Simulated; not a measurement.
## CH₄BSi: molecular dynamics (part 1 of 3)

The run: molecular dynamics of CH₄BSi, multiplicity 2. Method and program: UKS B3LYP/def2-SVP.

It belongs to a series of runs on one base structure; here: dynamics from the highest image of the converged band. Figures and captions count atoms from 1; the log counts them from 0 in places.

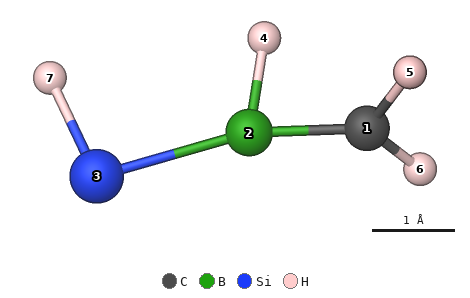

**Figure 1.** The starting structure (ball-and-stick view, seen at a tilt; atoms are numbered from 1 in the order of the input). Bond lengths as drawn: B–C 1.45 Å, B–H 1.27 Å, B–Si 1.96 Å, C–H 1.10 Å and H–Si 1.53 Å.

Results in brief

- outcome: finished
- mean temperature over the second half: 1484 K
- trajectory: 200 steps, 100 fs
- ensemble: nve
- temperature in the input: 300.0 K
- time step: 0.5 fs
- potential energy (last step): −9648.6761 eV
- mean-field energy (last step): −9648.6761 eV
- ⟨S²⟩ (last step): 0.754
- largest force (length of the vector) (last step): 3.578 eV/Å
- hardware: 2 threads of Intel Xeon (Sapphire Rapids), 16 GiB of memory available, shared host
- wall time: 4.3 min (CPU time 8.3 min)
- peak memory: 0.17 GiB

So short a trajectory is not equilibrated.

Input
```yaml
crystal:
  periodic: [false, false, false]
  atoms:
    - { symbol: C, position_ang: [-0.743301, 0.791117, -0.683524] }
    - { symbol: B, position_ang: [0.299115, -0.081973, -0.167676] }
    - { symbol: Si, position_ang: [1.74155, -1.382754, 0.069455] }
    - { symbol: H, position_ang: [-0.350591, 0.140711, 0.901904] }
    - { symbol: H, position_ang: [-0.794887, 1.846951, -0.384931] }
    - { symbol: H, position_ang: [-1.616762, 0.448089, -1.258245] }
    - { symbol: H, position_ang: [1.464875, -1.762141, 1.523018] }
magnetization:
  spin_polarized: true
  initial_magnetization: 1
basis:
  gaussian: { orbitals: def2-SVP }
hamiltonian:
  xc: b3lyp
md:
  timestep: 0.5
  n_steps: 200
  ensemble: nve
  temperature: 300.0
  initial_velocities: maxwell_boltzmann
  seed: 9527
```

Launch command:
```bash
dft run input.yaml --threads 2 --pin off --max-ram 3072MiB --backend cpu --events-out ev --progress --plain --runs-dir out
```

Log
```
Engine: dft, x86_64-unknown-linux-gnu
Functional definition: B3LYP
  parameter a0 = 0.2
  parameter ax = 0.72
  parameter ac = 0.81
  exchange = (1 - a0 - ax)*slater_x + ax*b88_x + a0*exact_x
  correlation = (1 - ac)*vwn_rpa_c + ac*lyp_c
723 factors; integrals over basis functions are off by at most 3.4e-4 eV
mean field evaluation 1: about -9636.8218 eV, gradient 4.2e1 eV
mean field evaluation 2: about -9580.2729 eV, gradient 8.4e1 eV
mean field evaluation 4: about -9647.5789 eV, gradient 8.6e0 eV
mean field evaluation 8: about -9648.3248 eV, gradient 3.1e-1 eV
mean field evaluation 16: about -9648.3269 eV, gradient 9.0e-3 eV
mean field evaluation 32: about -9648.3269 eV, gradient 6.1e-6 eV
mean field -9648.32691478 eV, -354.5694742475 hartree, gradient 6.1e-6 eV, S^2 0.765170; 4 other end points of the search recorded, 0 dependent functions left out
the calculation of the forces begins
reference -9648.32714590 eV, -354.5694827409 hartree; 15, 14 occupied and 51, 52 virtual orbitals, 723 factors
md step     0: t =     0.00 fs  T =   300.0 K  F+E_penalty+E_count = -9648.32691478 eV  E_kin = 0.193890 eV  conserved = -9648.13302479 eV  (77 SCF iters)
these checks for a lower state are left out or cut short: starts, cluster_reference, orbital_swaps, neighbouring_geometries, increment
723 factors; integrals over basis functions are off by at most 3.3e-4 eV
mean field -9648.32414563 eV, -354.5693724830 hartree, gradient 2.1e-5 eV, S^2 0.766217; 0 other end points of the search recorded, 0 dependent functions left out
the calculation of the forces begins
reference -9648.32437669 eV, -354.5693809742 hartree; 15, 14 occupied and 51, 52 virtual orbitals, 723 factors
md step     1: t =     0.50 fs  T =   295.8 K  F+E_penalty+E_count = -9648.32414563 eV  E_kin = 0.191158 eV  conserved = -9648.13298771 eV  (40 SCF iters)
[... from here on the SCF iterations and repeated set-up lines of each step are left out, up to the last step ...]
md step     2: t =     1.00 fs  T =   283.8 K  F+E_penalty+E_count = -9648.31628615 eV  E_kin = 0.183397 eV  conserved = -9648.13288952 eV  (39 SCF iters)
md step     3: t =     1.50 fs  T =   266.3 K  F+E_penalty+E_count = -9648.30485994 eV  E_kin = 0.172103 eV  conserved = -9648.13275742 eV  (38 SCF iters)
md step     4: t =     2.00 fs  T =   246.5 K  F+E_penalty+E_count = -9648.29191611 eV  E_kin = 0.159285 eV  conserved = -9648.13263072 eV  (38 SCF iters)
md step     5: t =     2.50 fs  T =   227.3 K  F+E_penalty+E_count = -9648.27942818 eV  E_kin = 0.146883 eV  conserved = -9648.13254489 eV  (39 SCF iters)
md step     6: t =     3.00 fs  T =   210.8 K  F+E_penalty+E_count = -9648.26874623 eV  E_kin = 0.136229 eV  conserved = -9648.13251771 eV  (39 SCF iters)
md step     7: t =     3.50 fs  T =   197.7 K  F+E_penalty+E_count = -9648.26031928 eV  E_kin = 0.127776 eV  conserved = -9648.13254334 eV  (38 SCF iters)
md step     8: t =     4.00 fs  T =   187.5 K  F+E_penalty+E_count = -9648.25378036 eV  E_kin = 0.121183 eV  conserved = -9648.13259712 eV  (35 SCF iters)
md step     9: t =     4.50 fs  T =   179.0 K  F+E_penalty+E_count = -9648.24831666 eV  E_kin = 0.115668 eV  conserved = -9648.13264907 eV  (37 SCF iters)
md step    10: t =     5.00 fs  T =   170.9 K  F+E_penalty+E_count = -9648.24312878 eV  E_kin = 0.110452 eV  conserved = -9648.13267648 eV  (37 SCF iters)
md step    11: t =     5.50 fs  T =   162.6 K  F+E_penalty+E_count = -9648.23778472 eV  E_kin = 0.105114 eV  conserved = -9648.13267089 eV  (38 SCF iters)
md step    12: t =     6.00 fs  T =   154.3 K  F+E_penalty+E_count = -9648.23236026 eV  E_kin = 0.099723 eV  conserved = -9648.13263749 eV  (57 SCF iters)
md step    13: t =     6.50 fs  T =   146.6 K  F+E_penalty+E_count = -9648.22736493 eV  E_kin = 0.094774 eV  conserved = -9648.13259056 eV  (38 SCF iters)
md step    14: t =     7.00 fs  T =   140.8 K  F+E_penalty+E_count = -9648.22352259 eV  E_kin = 0.090975 eV  conserved = -9648.13254734 eV  (38 SCF iters)
md step    15: t =     7.50 fs  T =   137.7 K  F+E_penalty+E_count = -9648.22150117 eV  E_kin = 0.088978 eV  conserved = -9648.13252312 eV  (39 SCF iters)
md step    16: t =     8.00 fs  T =   137.9 K  F+E_penalty+E_count = -9648.22167307 eV  E_kin = 0.089146 eV  conserved = -9648.13252684 eV  (40 SCF iters)
md step    17: t =     8.50 fs  T =   141.4 K  F+E_penalty+E_count = -9648.22396829 eV  E_kin = 0.091408 eV  conserved = -9648.13256033 eV  (39 SCF iters)
md step    18: t =     9.00 fs  T =   147.4 K  F+E_penalty+E_count = -9648.22784967 eV  E_kin = 0.095233 eV  conserved = -9648.13261680 eV  (40 SCF iters)
md step    19: t =     9.50 fs  T =   154.3 K  F+E_penalty+E_count = -9648.23242281 eV  E_kin = 0.099741 eV  conserved = -9648.13268206 eV  (40 SCF iters)
md step    20: t =    10.00 fs  T =   160.8 K  F+E_penalty+E_count = -9648.23666238 eV  E_kin = 0.103925 eV  conserved = -9648.13273705 eV  (40 SCF iters)
md step    21: t =    10.50 fs  T =   165.5 K  F+E_penalty+E_count = -9648.23970868 eV  E_kin = 0.106944 eV  conserved = -9648.13276420 eV  (40 SCF iters)
md step    22: t =    11.00 fs  T =   167.7 K  F+E_penalty+E_count = -9648.24114718 eV  E_kin = 0.108395 eV  conserved = -9648.13275236 eV  (40 SCF iters)
md step    23: t =    11.50 fs  T =   167.8 K  F+E_penalty+E_count = -9648.24117151 eV  E_kin = 0.108467 eV  conserved = -9648.13270425 eV  (39 SCF iters)
md step    24: t =    12.00 fs  T =   166.9 K  F+E_penalty+E_count = -9648.24053256 eV  E_kin = 0.107894 eV  conserved = -9648.13263819 eV  (40 SCF iters)
md step    25: t =    12.50 fs  T =   166.6 K  F+E_penalty+E_count = -9648.24024991 eV  E_kin = 0.107667 eV  conserved = -9648.13258293 eV  (40 SCF iters)
md step    26: t =    13.00 fs  T =   168.0 K  F+E_penalty+E_count = -9648.24116981 eV  E_kin = 0.108605 eV  conserved = -9648.13256530 eV  (41 SCF iters)
md step    27: t =    13.50 fs  T =   171.7 K  F+E_penalty+E_count = -9648.24355482 eV  E_kin = 0.110958 eV  conserved = -9648.13259725 eV  (40 SCF iters)
md step    28: t =    14.00 fs  T =   176.8 K  F+E_penalty+E_count = -9648.24690277 eV  E_kin = 0.114234 eV  conserved = -9648.13266913 eV  (39 SCF iters)
md step    29: t =    14.50 fs  T =   181.6 K  F+E_penalty+E_count = -9648.25009523 eV  E_kin = 0.117342 eV  conserved = -9648.13275362 eV  (38 SCF iters)
md step    30: t =    15.00 fs  T =   184.1 K  F+E_penalty+E_count = -9648.25181430 eV  E_kin = 0.118996 eV  conserved = -9648.13281825 eV  (38 SCF iters)
md step    31: t =    15.50 fs  T =   182.9 K  F+E_penalty+E_count = -9648.25104325 eV  E_kin = 0.118204 eV  conserved = -9648.13283897 eV  (38 SCF iters)
md step    32: t =    16.00 fs  T =   177.4 K  F+E_penalty+E_count = -9648.24744643 eV  E_kin = 0.114640 eV  conserved = -9648.13280672 eV  (38 SCF iters)
md step    33: t =    16.50 fs  T =   168.3 K  F+E_penalty+E_count = -9648.24150821 eV  E_kin = 0.108778 eV  conserved = -9648.13273011 eV  (38 SCF iters)
md step    34: t =    17.00 fs  T =   157.5 K  F+E_penalty+E_count = -9648.23440810 eV  E_kin = 0.101778 eV  conserved = -9648.13262961 eV  (38 SCF iters)
md step    35: t =    17.50 fs  T =   147.3 K  F+E_penalty+E_count = -9648.22770569 eV  E_kin = 0.095175 eV  conserved = -9648.13253078 eV  (39 SCF iters)
md step    36: t =    18.00 fs  T =   140.0 K  F+E_penalty+E_count = -9648.22294126 eV  E_kin = 0.090484 eV  conserved = -9648.13245746 eV  (39 SCF iters)
md step    37: t =    18.50 fs  T =   137.5 K  F+E_penalty+E_count = -9648.22126028 eV  E_kin = 0.088834 eV  conserved = -9648.13242634 eV  (37 SCF iters)
md step    38: t =    19.00 fs  T =   140.3 K  F+E_penalty+E_count = -9648.22314830 eV  E_kin = 0.090705 eV  conserved = -9648.13244349 eV  (69 SCF iters)
md step    39: t =    19.50 fs  T =   148.3 K  F+E_penalty+E_count = -9648.22833327 eV  E_kin = 0.095829 eV  conserved = -9648.13250387 eV  (54 SCF iters)
md step    40: t =    20.00 fs  T =   159.8 K  F+E_penalty+E_count = -9648.23587243 eV  E_kin = 0.103281 eV  conserved = -9648.13259094 eV  (39 SCF iters)
md step    41: t =    20.50 fs  T =   172.9 K  F+E_penalty+E_count = -9648.24441087 eV  E_kin = 0.111730 eV  conserved = -9648.13268120 eV  (39 SCF iters)
md step    42: t =    21.00 fs  T =   185.4 K  F+E_penalty+E_count = -9648.25255010 eV  E_kin = 0.119800 eV  conserved = -9648.13274986 eV  (38 SCF iters)
md step    43: t =    21.50 fs  T =   195.7 K  F+E_penalty+E_count = -9648.25923379 eV  E_kin = 0.126455 eV  conserved = -9648.13277832 eV  (38 SCF iters)
md step    44: t =    22.00 fs  T =   203.1 K  F+E_penalty+E_count = -9648.26403324 eV  E_kin = 0.131272 eV  conserved = -9648.13276109 eV  (38 SCF iters)
md step    45: t =    22.50 fs  T =   208.1 K  F+E_penalty+E_count = -9648.26722673 eV  E_kin = 0.134518 eV  conserved = -9648.13270917 eV  (37 SCF iters)
md step    46: t =    23.00 fs  T =   211.9 K  F+E_penalty+E_count = -9648.26962645 eV  E_kin = 0.136980 eV  conserved = -9648.13264689 eV  (40 SCF iters)
md step    47: t =    23.50 fs  T =   216.0 K  F+E_penalty+E_count = -9648.27220613 eV  E_kin = 0.139605 eV  conserved = -9648.13260104 eV  (37 SCF iters)
md step    48: t =    24.00 fs  T =   221.4 K  F+E_penalty+E_count = -9648.27568655 eV  E_kin = 0.143097 eV  conserved = -9648.13258967 eV  (36 SCF iters)
md step    49: t =    24.50 fs  T =   228.5 K  F+E_penalty+E_count = -9648.28026336 eV  E_kin = 0.147650 eV  conserved = -9648.13261288 eV  (37 SCF iters)
md step    50: t =    25.00 fs  T =   236.7 K  F+E_penalty+E_count = -9648.28560490 eV  E_kin = 0.152951 eV  conserved = -9648.13265368 eV  (39 SCF iters)
md step    51: t =    25.50 fs  T =   245.1 K  F+E_penalty+E_count = -9648.29110981 eV  E_kin = 0.158423 eV  conserved = -9648.13268687 eV  (37 SCF iters)
md step    52: t =    26.00 fs  T =   253.1 K  F+E_penalty+E_count = -9648.29629414 eV  E_kin = 0.163604 eV  conserved = -9648.13269015 eV  (36 SCF iters)
md step    53: t =    26.50 fs  T =   260.7 K  F+E_penalty+E_count = -9648.30113627 eV  E_kin = 0.168484 eV  conserved = -9648.13265206 eV  (38 SCF iters)
md step    54: t =    27.00 fs  T =   268.7 K  F+E_penalty+E_count = -9648.30625438 eV  E_kin = 0.173679 eV  conserved = -9648.13257543 eV  (35 SCF iters)
md step    55: t =    27.50 fs  T =   279.1 K  F+E_penalty+E_count = -9648.31287424 eV  E_kin = 0.180401 eV  conserved = -9648.13247312 eV  (37 SCF iters)
md step    56: t =    28.00 fs  T =   294.4 K  F+E_penalty+E_count = -9648.32263283 eV  E_kin = 0.190270 eV  conserved = -9648.13236287 eV  (38 SCF iters)
md step    57: t =    28.50 fs  T =   317.2 K  F+E_penalty+E_count = -9648.33729943 eV  E_kin = 0.205037 eV  conserved = -9648.13226220 eV  (35 SCF iters)
md step    58: t =    29.00 fs  T =   350.2 K  F+E_penalty+E_count = -9648.35849960 eV  E_kin = 0.226315 eV  conserved = -9648.13218441 eV  (34 SCF iters)
md step    59: t =    29.50 fs  T =   395.1 K  F+E_penalty+E_count = -9648.38750699 eV  E_kin = 0.255370 eV  conserved = -9648.13213682 eV  (38 SCF iters)
md step    60: t =    30.00 fs  T =   453.4 K  F+E_penalty+E_count = -9648.42513463 eV  E_kin = 0.293014 eV  conserved = -9648.13212090 eV  (38 SCF iters)
md step    61: t =    30.50 fs  T =   525.4 K  F+E_penalty+E_count = -9648.47172489 eV  E_kin = 0.339590 eV  conserved = -9648.13213458 eV  (37 SCF iters)
md step    62: t =    31.00 fs  T =   611.2 K  F+E_penalty+E_count = -9648.52720571 eV  E_kin = 0.395029 eV  conserved = -9648.13217640 eV  (36 SCF iters)
md step    63: t =    31.50 fs  T =   710.0 K  F+E_penalty+E_count = -9648.59115155 eV  E_kin = 0.458900 eV  conserved = -9648.13225141 eV  (35 SCF iters)
md step    64: t =    32.00 fs  T =   820.6 K  F+E_penalty+E_count = -9648.66276026 eV  E_kin = 0.530385 eV  conserved = -9648.13237561 eV  (35 SCF iters)
md step    65: t =    32.50 fs  T =   940.9 K  F+E_penalty+E_count = -9648.74065958 eV  E_kin = 0.608077 eV  conserved = -9648.13258239 eV  (37 SCF iters)
md step    66: t =    33.00 fs  T =  1066.9 K  F+E_penalty+E_count = -9648.82247626 eV  E_kin = 0.689560 eV  conserved = -9648.13291585 eV  (35 SCF iters)
md step    67: t =    33.50 fs  T =  1192.7 K  F+E_penalty+E_count = -9648.90425041 eV  E_kin = 0.770842 eV  conserved = -9648.13340796 eV  (36 SCF iters)
md step    68: t =    34.00 fs  T =  1309.0 K  F+E_penalty+E_count = -9648.98003662 eV  E_kin = 0.846006 eV  conserved = -9648.13403081 eV  (37 SCF iters)
md step    69: t =    34.50 fs  T =  1404.6 K  F+E_penalty+E_count = -9649.04239477 eV  E_kin = 0.907769 eV  conserved = -9648.13462600 eV  (38 SCF iters)
md step    70: t =    35.00 fs  T =  1469.7 K  F+E_penalty+E_count = -9649.08472648 eV  E_kin = 0.949862 eV  conserved = -9648.13486444 eV  (38 SCF iters)
md step    71: t =    35.50 fs  T =  1503.2 K  F+E_penalty+E_count = -9649.10586456 eV  E_kin = 0.971504 eV  conserved = -9648.13436030 eV  (38 SCF iters)
md step    72: t =    36.00 fs  T =  1519.5 K  F+E_penalty+E_count = -9649.11507576 eV  E_kin = 0.982036 eV  conserved = -9648.13303987 eV  (38 SCF iters)
md step    73: t =    36.50 fs  T =  1548.4 K  F+E_penalty+E_count = -9649.13231221 eV  E_kin = 1.000758 eV  conserved = -9648.13155408 eV  (36 SCF iters)
md step    74: t =    37.00 fs  T =  1620.9 K  F+E_penalty+E_count = -9649.17865604 eV  E_kin = 1.047598 eV  conserved = -9648.13105832 eV  (36 SCF iters)
md step    75: t =    37.50 fs  T =  1746.2 K  F+E_penalty+E_count = -9649.26069151 eV  E_kin = 1.128544 eV  conserved = -9648.13214704 eV  (47 SCF iters)
md step    76: t =    38.00 fs  T =  1901.2 K  F+E_penalty+E_count = -9649.36291930 eV  E_kin = 1.228770 eV  conserved = -9648.13414935 eV  (36 SCF iters)
md step    77: t =    38.50 fs  T =  2044.3 K  F+E_penalty+E_count = -9649.45703794 eV  E_kin = 1.321222 eV  conserved = -9648.13581632 eV  (37 SCF iters)
md step    78: t =    39.00 fs  T =  2139.4 K  F+E_penalty+E_count = -9649.51914424 eV  E_kin = 1.382706 eV  conserved = -9648.13643805 eV  (36 SCF iters)
md step    79: t =    39.50 fs  T =  2172.3 K  F+E_penalty+E_count = -9649.54004494 eV  E_kin = 1.403939 eV  conserved = -9648.13610558 eV  (37 SCF iters)
md step    80: t =    40.00 fs  T =  2149.5 K  F+E_penalty+E_count = -9649.52452198 eV  E_kin = 1.389243 eV  conserved = -9648.13527918 eV  (36 SCF iters)
md step    81: t =    40.50 fs  T =  2089.8 K  F+E_penalty+E_count = -9649.48500386 eV  E_kin = 1.350633 eV  conserved = -9648.13437102 eV  (37 SCF iters)
md step    82: t =    41.00 fs  T =  2014.4 K  F+E_penalty+E_count = -9649.43551439 eV  E_kin = 1.301907 eV  conserved = -9648.13360764 eV  (36 SCF iters)
md step    83: t =    41.50 fs  T =  1942.0 K  F+E_penalty+E_count = -9649.38815465 eV  E_kin = 1.255095 eV  conserved = -9648.13305953 eV  (36 SCF iters)
md step    84: t =    42.00 fs  T =  1886.3 K  F+E_penalty+E_count = -9649.35185901 eV  E_kin = 1.219144 eV  conserved = -9648.13271549 eV  (36 SCF iters)
md step    85: t =    42.50 fs  T =  1856.5 K  F+E_penalty+E_count = -9649.33242051 eV  E_kin = 1.199882 eV  conserved = -9648.13253873 eV  (36 SCF iters)
md step    86: t =    43.00 fs  T =  1857.4 K  F+E_penalty+E_count = -9649.33295116 eV  E_kin = 1.200449 eV  conserved = -9648.13250247 eV  (35 SCF iters)
```
